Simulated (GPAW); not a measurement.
## GaS (GaSe-type monolayer): G0W0 on several meshes in GPAW

How does the mesh move the gap of GaS (GaSe-type monolayer)?

Program: GPAW 26.7.0. Level of theory: LDA and many-body steps on it, plane waves. Results are calculated unless marked as measured.

**1. The structure**

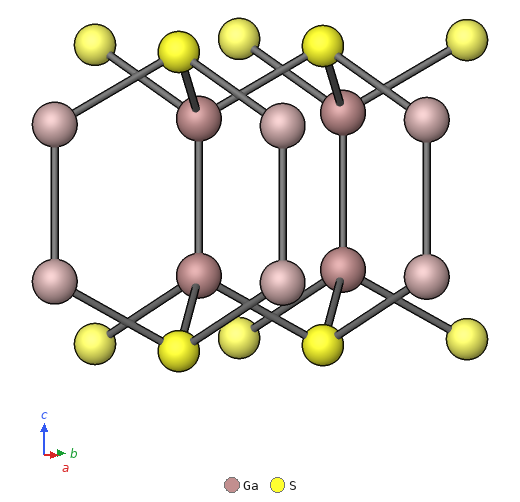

Start, viewed from the side, with the c axis up; gallium pink, sulfur yellow. 1×2×1 cells are drawn. Some periodic images of atoms are drawn too.

The cell holds 4 atoms: 2 Ga and 2 S. Its edges and angles: a = 3.550 Å, b = 3.550 Å, c = 15.300 Å, α = 90.0°, β = 90.0°, γ = 120.0°. Vacuum lies along c.

Structure file:

```
Ga S
1.0
     3.54969    0.00000    0.00000
    -1.77484    3.07412    0.00000
     0.00000    0.00000   15.30000
Ga S
2 2
Direct
  0.33333 0.66667 0.57908
  0.33333 0.66667 0.42092
  0.66667 0.33333 0.65060
  0.66667 0.33333 0.34940
```

The structure was relaxed with LDA. The runs that relaxed it are not among those shown.

**2. Empty states on the mesh, 9×9×1 mesh, 281 bands**

This step: GPAW 26.7.0; DFT, LDA, plane waves, PAW.

The sums over transitions need many empty states on a uniform mesh; this step solves for them.

run.py reads:

```python
import json
import numpy as np
from gpaw.mpi import world
from gpaw import GPAW

calc = GPAW('gs.gpw').fixed_density(kpts={'size': (9, 9, 1), 'gamma': True},
    parallel={'domain': 1, 'band': 1},
    txt='nscf.txt')
calc.diagonalize_full_hamiltonian(nbands=281)
calc.write('full.gpw', mode='all')
res = {}
kpts = calc.get_ibz_k_points()
res['kpts'] = kpts
res['eigenvalues'] = [calc.get_eigenvalues(kpt=k) for k in range(len(kpts))]
res['n_electrons'] = calc.get_number_of_electrons()

if world.rank == 0:
    with open('result.json', 'w') as f:
        json.dump(res, f, default=lambda x: x.tolist())
```

Run with:

```console
> mpirun -n 12 gpaw python run.py
```

Numbers of over 12 decimals in the logs are rounded to 6 here.

The log of the run:

```text
Diagonalizing LCAO Hamiltonian
Converting LCAO to pw mode
convergence criteria:
- Maximum integral of absolute [eigenst]ate change: 4e-08 eV^2 / valence electron
maximum number of iterations: 100

SCF iterations
|iter     |     time |      energy | eigst |  dens |
|iter:   1|  |             | +0.69 |       |
|iter:   2|  |             | -0.73 |       |
|iter:   3|  |             | -1.55 |       |
[...]
|iter:  12|  |             | -6.75 |       |
|iter:  13|  |             | -7.26 |       |
|iter:  14|  |             | -7.83c|       |
SCF steps: 14
  __  _  _
 | _ |_)|_||  |
 |__||  | ||/\| - 26.7.0

Input parameters:
  mode=PW(ecut=450.000000),
  convergence={'density': 1e-06, 'bands': -3},
  gpts=array([18, 18, 75]),
  kpts=MonkhorstPack(size=(9, 9, 1), gamma=True),
  maxiter=100,
  nbands=17,
  occupations=Occupations(name='fermi-dirac', width=0.001, fixmagmom=False),
  parallel={'domain': 1, 'band': 1},
  xc=XC(name='LDA')
Matrix size: 3617x3617
# Writing to full.gpw (mode='all')
  [... matrices ...]

timing:  # [seconds]
  Total: 47.938  # ━━━━━━━━━━━━━━━━━━━━━━━━━━━━━━━━━━━━━━━━━━━━━━━━━━━━━━━━━━
```

Wall time 55 s (12 MPI ranks of AMD EPYC 7R43, shared host); peak memory 12 GiB.

Numbers from this step:

```yaml
gap: 2.494 eV
k_of_the_valence_top: 0.2222, -0.1111, 0
k_of_the_conduction_bottom: 0.4444, 0, 0
least_direct_gap: 2.840 eV
k_points_computed: 12
lowest_point_of_the_top_converged_band_above_the_valence_top: 77.0313 eV
```

On this mesh the gap is 2.494 eV.

**3. 9×9×1**

Now the one-shot GW correction: screening in the RPA, then the self-energy of the levels asked for.

This step: G0W0 on LDA, plane waves, PAW.

run.py reads:

```python
import json
import numpy as np
from gpaw.mpi import world
from gpaw.response.g0w0 import G0W0

gw = G0W0('full.gpw',
    filename='gw',
    kpts=[0, 2, 9],
    bands=(7, 11),
    ecut=48,
    nbands=126,
    truncation='2D',
    integrate_gamma='sphere',
    q0_correction=True,
    frequencies={'type': 'nonlinear', 'domega0': 0.15, 'omega2': 15.0},
    eta=0.1,
    nblocksmax=True)
gw.calculate()
res = {mode: {k: v for k, v in r.items() if k != 'sigma_eskwn'}
       for mode, r in gw.all_results.items()}

if world.rank == 0:
    with open('result.json', 'w') as f:
        json.dump(res, f, default=lambda x: x.tolist())
```

Run with:

```console
> mpirun -n 16 gpaw python run.py
```

The log of the run:

```text
Using integrator: PointIntegrator
NonLinearFrequencyDescriptor(from 0.000 to 60.475 eV, 152 points)
Nonperiodic BCs:  [False False  True]
Using integrator: PointIntegrator
NonLinearFrequencyDescriptor(from 0.000 to 60.475 eV, 152 points)
Nonperiodic BCs:  [False False  True]
Applying analytical 2D correction to W:
    Evaluating Gamma point contribution to W on a 19x19x1 grid
  ___  _ _ _
 |   || | | |
 | | || | | |
 |__ ||_____|
 |___|

BZ k-points: Symmetries present (total): 12

  [... matrices ...]
81 k-points: 9 x 9 x 1 Monkhorst-Pack grid
12 k-points in the irreducible part of the Brillouin zone
       k-points in crystal coordinates                weights
   0:     0.00000000    0.00000000    0.00000000          1/81
   1:     0.11111111    0.00000000    0.00000000          6/81
   2:     0.22222222   -0.11111111    0.00000000          6/81
   3:     0.22222222    0.00000000    0.00000000          6/81
   4:     0.33333333   -0.11111111    0.00000000         12/81
   5:     0.33333333    0.00000000    0.00000000          6/81
   6:     0.33333333    0.33333333    0.00000000          2/81
   7:     0.44444444   -0.22222222    0.00000000          6/81
   8:     0.44444444   -0.11111111    0.00000000         12/81
   9:     0.44444444    0.00000000    0.00000000          6/81
          ...
  11:     0.44444444    0.44444444    0.00000000          6/81

Distributing spins, k-points and bands (1 x 3 x 4) over 2 processes
Number of blocks: 8

Quasi particle states:
k-points (IBZ indices): [0, 2, 9]
Band range: (7, 11)
  [... matrices ...]
Computational parameters:
Plane wave cut-off: 48 eV
Number of bands: 126
Coulomb cutoff: 2D
Broadening: 0.1 eV

fxc modes: GW
Kernel: RPA
Using full-frequency real axis integration
Summing all q:

Calculating screened Coulomb potential
2D Coulomb truncation
NonLinearFrequencyDescriptor(from 0.000 to 60.475 eV, 152 points)
Removing empty qpoint cache files...

Calculating chi0 body with:
    Ground state adapter containing:
    Number of spins: 1
    Number of kpoints: 81
    Number of irreducible kpoints: 12
    Number of completely occupied states: 9
    Number of partially occupied states: 9
    Occupied states memory: 3.337097 M / cpu

    Linear response parametrization:
    q_c: [0.0, 0.0, 0.0]
    Number of frequency points: 152
    Planewave cutoff: 48.0
    Number of bands: 126
    Number of planewaves: 113
    Broadening (eta): 0.1
    comm.size: 16
    kncomm.size: 2
    blockcomm.size: 8

    Memory estimate of potentially large arrays:
        chi0_wGG: 3.701950 M / cpu
Integrating chi0 body.

Symmetries of q_c:
    Direct symmetries (Uq -> q): 12
    Indirect symmetries (TUq -> q): 12
In total 24 allowed symmetries.

  [... matrices ...]
12 groups of equivalent kpoints. 85.185185% reduction.

Integral kind: spectral function
Integrating chi0 head and wings.

Symmetries of q_c:
    Direct symmetries (Uq -> q): 12
    Indirect symmetries (TUq -> q): 12
In total 24 allowed symmetries.

  [... matrices ...]
12 groups of equivalent kpoints. 85.185185% reduction.

Integral kind: spectral function wings

Calculating chi0 body with:
    Ground state adapter containing:
    Number of spins: 1
    Number of kpoints: 81
    Number of irreducible kpoints: 12
    Number of completely occupied states: 9
    Number of partially occupied states: 9
[... the further q-points ...]

Results:
f:      Occupation numbers
eps:     KS-eigenvalues [eV]
vxc:     KS vxc [eV]
exx:     Exact exchange [eV]
sigma:   Self-energies [eV]
dsigma:  Self-energy derivatives
Z:       Renormalization factors
qp:      QP-energies [eV]

k-point 0 (0): (0.000, 0.000, 0.000)                GW
band       f     eps     vxc     exx   sigma  dsigma       Z      qp
                                                                   GW
   7   1.000  -1.994 -16.375 -18.674   1.922  -0.311   0.763  -2.281
   8   1.000  -1.482 -13.927 -16.030   1.527  -0.311   0.763  -1.922
   9   0.000   1.358 -14.815 -10.133  -2.715  -0.262   0.792   2.917
  10   0.000   2.369 -13.956  -8.952  -3.051  -0.261   0.793   3.917

k-point 1 (2): (0.222, -0.111, 0.000)                GW
band       f     eps     vxc     exx   sigma  dsigma       Z      qp
                                                                   GW
   7   1.000  -2.610 -15.753 -18.247   2.043  -0.322   0.757  -2.951
   8   1.000  -1.348 -14.389 -16.448   1.547  -0.299   0.770  -1.743
[...]
k-point 2 (9): (0.444, 0.000, 0.000)                GW
band       f     eps     vxc     exx   sigma  dsigma       Z      qp
                                                                   GW
[...]
8   1.000  -2.452 -13.722 -15.892   1.656  -0.312   0.762  -2.843
   9   0.000   1.146 -12.270  -8.146  -2.766  -0.263   0.792   2.221
  10   0.000   1.507 -14.226  -9.497  -2.717  -0.270   0.788   3.092
```

Wall time 81 s (16 MPI ranks); peak memory 5.2 GiB; 21 min of CPU time.

This step gave:

```
G0W0 gap on the points computed              : 3.964 eV
least direct G0W0 gap on the computed points : 4.839 eV
Z at the valence top                         : 0.7700
Z at the conduction bottom                   : 0.7915
starting gap on the mesh                     : 2.494 eV
k of the valence top                         : 0.2222, -0.1111, 0
k of the conduction bottom                   : 0.4444, 0, 0
```

The gap on the mesh goes from 2.49 eV to 3.96 eV, a correction of +1.47 eV.

**4. Empty states on the mesh, 6×6×1 mesh, 136 bands**

This step: DFT, LDA, plane waves, PAW.

run.py reads:

```python
import json
import numpy as np
from gpaw.mpi import world
from gpaw import GPAW

calc = GPAW('gs.gpw').fixed_density(kpts={'size': (6, 6, 1), 'gamma': True},
    nbands=158,
    convergence={'bands': 136},
    txt='nscf.txt')
calc.write('full.gpw', mode='all')
res = {}
kpts = calc.get_ibz_k_points()
res['kpts'] = kpts
res['eigenvalues'] = [calc.get_eigenvalues(kpt=k) for k in range(len(kpts))]
res['n_electrons'] = calc.get_number_of_electrons()

if world.rank == 0:
    with open('result.json', 'w') as f:
        json.dump(res, f, default=lambda x: x.tolist())
```

Run with:

```console
> mpirun -n 16 gpaw python run.py
```

The log of the run:

```text
Diagonalizing LCAO Hamiltonian
Converting LCAO to pw mode
convergence criteria:
- Maximum integral of absolute [eigenst]ate change: 4e-08 eV^2 / valence electron
maximum number of iterations: 100

SCF iterations
|iter     |     time |      energy | eigst |  dens |
|iter:   1|  |             | +4.28 |       |
|iter:   2|  |             | +3.06 |       |
|iter:   3|  |             | +1.95 |       |
[...]
|iter:  12|  |             | -6.35 |       |
|iter:  13|  |             | -6.86 |       |
|iter:  14|  |             | -7.50c|       |
SCF steps: 14
  __  _  _
 | _ |_)|_||  |
 |__||  | ||/\| - 26.7.0

Input parameters:
  mode=PW(ecut=450.000000),
  convergence={'bands': 136},
  gpts=array([18, 18, 75]),
  kpts=MonkhorstPack(size=(6, 6, 1), gamma=True),
  maxiter=100,
  nbands=158,
  occupations=Occupations(name='fermi-dirac', width=0.001, fixmagmom=False),
  parallel={},
  xc=XC(name='LDA')
# Writing to full.gpw (mode='all')
  [... matrices ...]

timing:  # [seconds]
  Total: 0.143  # ━━━━━━━━━━━━━━━━━━━━━━━━━━━━━━━━━━━━━━━━━━━━━━━━━━━━━━━━━━━
```

Elapsed: 14 s, on 16 MPI ranks; peak memory 2.6 GiB.

Numbers from this step:

| Quantity | Value |
| --- | --- |
| gap | 2.485 eV |
| k of the valence top | 0.1667, 0, 0 |
| k of the conduction bottom | 0.5, 0.5, 0 |
| least direct gap | 2.840 eV |
| k points computed | 7 |
| lowest point of the top converged band, above the valence top | 46.02 eV |

On this mesh the gap is 2.485 eV.

**5. 6×6×1**

This step: G0W0 on LDA, plane waves, PAW.

run.py reads:

```python
import json
import numpy as np
from gpaw.mpi import world
from gpaw.response.g0w0 import G0W0

gw = G0W0('full.gpw',
    filename='gw',
    kpts=[0, 1, 6],
    bands=(7, 11),
    ecut=48,
    nbands=126,
    truncation='2D',
    integrate_gamma='sphere',
    q0_correction=True,
    frequencies={'type': 'nonlinear', 'domega0': 0.15, 'omega2': 15.0},
    eta=0.1,
    nblocksmax=True)
gw.calculate()
res = {mode: {k: v for k, v in r.items() if k != 'sigma_eskwn'}
       for mode, r in gw.all_results.items()}

if world.rank == 0:
    with open('result.json', 'w') as f:
        json.dump(res, f, default=lambda x: x.tolist())
```

Run with:

```console
> mpirun -n 16 gpaw python run.py
```

The log of the run:

```text
Using integrator: PointIntegrator
NonLinearFrequencyDescriptor(from 0.000 to 60.475 eV, 152 points)
Nonperiodic BCs:  [False False  True]
Using integrator: PointIntegrator
NonLinearFrequencyDescriptor(from 0.000 to 60.475 eV, 152 points)
Nonperiodic BCs:  [False False  True]
Applying analytical 2D correction to W:
    Evaluating Gamma point contribution to W on a 27x27x1 grid
  ___  _ _ _
 |   || | | |
 | | || | | |
 |__ ||_____|
 |___|

BZ k-points: Symmetries present (total): 12

  [... matrices ...]
36 k-points: 6 x 6 x 1 Monkhorst-Pack grid + [1/12,1/12,0.000000]
7 k-points in the irreducible part of the Brillouin zone
       k-points in crystal coordinates                weights
   0:     0.00000000    0.00000000    0.00000000          1/36
   1:     0.16666667    0.00000000    0.00000000          6/36
   2:     0.33333333   -0.16666667    0.00000000          6/36
   3:     0.33333333    0.00000000    0.00000000          6/36
   4:     0.33333333    0.33333333    0.00000000          2/36
   5:     0.50000000    0.33333333    0.00000000         12/36
   6:     0.50000000    0.50000000    0.00000000          3/36

Distributing spins, k-points and bands (1 x 3 x 4) over 2 processes
Number of blocks: 8

Quasi particle states:
k-points (IBZ indices): [0, 1, 6]
Band range: (7, 11)
  [... matrices ...]
Computational parameters:
Plane wave cut-off: 48 eV
Number of bands: 126
Coulomb cutoff: 2D
Broadening: 0.1 eV

fxc modes: GW
Kernel: RPA
Using full-frequency real axis integration
Summing all q:

Calculating screened Coulomb potential
2D Coulomb truncation
NonLinearFrequencyDescriptor(from 0.000 to 60.475 eV, 152 points)
Removing empty qpoint cache files...

Calculating chi0 body with:
    Ground state adapter containing:
    Number of spins: 1
    Number of kpoints: 36
[...]
comm.size: 16
    kncomm.size: 2
    blockcomm.size: 8

    Memory estimate of potentially large arrays:
        chi0_wGG: 3.701950 M / cpu
Integrating chi0 body.

Symmetries of q_c:
    Direct symmetries (Uq -> q): 12
    Indirect symmetries (TUq -> q): 12
In total 24 allowed symmetries.

  [... matrices ...]
7 groups of equivalent kpoints. 80.555556% reduction.

Integral kind: spectral function
Integrating chi0 head and wings.

Symmetries of q_c:
    Direct symmetries (Uq -> q): 12
    Indirect symmetries (TUq -> q): 12
In total 24 allowed symmetries.

  [... matrices ...]
7 groups of equivalent kpoints. 80.555556% reduction.

Integral kind: spectral function wings

Calculating chi0 body with:
    Ground state adapter containing:
    Number of spins: 1
    Number of kpoints: 36
    Number of irreducible kpoints: 7
    Number of completely occupied states: 9
    Number of partially occupied states: 9
[... the further q-points ...]

Results:
f:      Occupation numbers
eps:     KS-eigenvalues [eV]
vxc:     KS vxc [eV]
exx:     Exact exchange [eV]
sigma:   Self-energies [eV]
dsigma:  Self-energy derivatives
Z:       Renormalization factors
qp:      QP-energies [eV]

k-point 0 (0): (0.000, 0.000, 0.000)                GW
band       f     eps     vxc     exx   sigma  dsigma       Z      qp
                                                                   GW
   7   1.000  -1.994 -16.375 -18.711   1.973  -0.316   0.760  -2.270
   8   1.000  -1.482 -13.927 -16.028   1.517  -0.313   0.761  -1.927
   9   0.000   1.358 -14.815 -10.090  -2.764  -0.275   0.785   2.897
[...]
k-point 1 (1): (0.167, 0.000, 0.000)                GW
band       f     eps     vxc     exx   sigma  dsigma       Z      qp
                                                                   GW
[...]
k-point 2 (6): (0.500, 0.500, 0.000)                GW
band       f     eps     vxc     exx   sigma  dsigma       Z      qp
                                                                   GW
[...]
9   0.000   1.131 -12.328  -8.200  -2.790  -0.264   0.791   2.189
  10   0.000   1.445 -14.188  -9.467  -2.726  -0.268   0.789   3.018
```

It took 21 s on 16 MPI ranks; peak memory 4.6 GiB.

This step gave:

```
G0W0 gap on the points computed              : 3.946 eV
least direct G0W0 gap on the computed points : 4.825 eV
Z at the valence top                         : 0.7689
Z at the conduction bottom                   : 0.7910
starting gap on the mesh                     : 2.485 eV
k of the valence top                         : 0.1667, 0, 0
k of the conduction bottom                   : 0.5, 0.5, 0
```

Against G0W0 in GPAW (9×9×1 mesh, 126 bands, screening to 48 eV, full frequency, Hilbert transform), the gap moves by −0.017 eV.

**6. The runs together**

Times are wall times on 16 MPI ranks of AMD EPYC 7R43, shared host, good to a factor of about two.

| run | mesh | bands | screening cutoff (eV) | DFT gap (eV) | gap on the mesh (eV) | direct (eV) | time |
| --- | --- | --- | --- | --- | --- | --- | --- |
| 9×9×1 | 9×9×1 | 126 | 48 | 2.494 | 3.964 | 4.839 | 81 s |
| 6×6×1 | 6×6×1 | 126 | 48 | 2.485 | 3.946 | 4.825 | 21 s |

**7. Outcome**

| Property | Result |
| --- | --- |
| 9×9×1 | 3.964 eV |
| 6×6×1 | 3.946 eV |
| known limits | not at the basis limit; no spin-orbit coupling |

**Reading.** 6×6×1: −0.017 eV against 9×9×1, −0.010 eV of it in the start. Bands and cutoff are finite, so the gap is not at the basis limit. The miss can reach some tenths of an eV and take either sign; the mesh is an error of its own. These stock PAW sets were not made for GW; the filled d or f shell of Ga lies in the frozen core, which bears on start and correction. In the G0W0 runs levels were corrected at 3 k points alone, so a gap called «on the mesh» is the least over those, and an edge elsewhere would be missed. The many-body steps are scalar-relativistic: spin-orbit coupling is not in them.

[Paths, hosts, dates, memory and timing lines, banners, echoed tables and standing remarks are left out of the program output.]

[Logs are printed without paths, hosts, clocks, repeated set-up lines and the standing remarks that a program may print on its own settings, such as how far it seeks lower states.]

[Runs of the session that timed out or met a known fault of the program may be left out.]

[Hosts, paths, dates, database ids (printed as entryN), source tags and the programs' standing remarks are cut or masked in the printed files.]
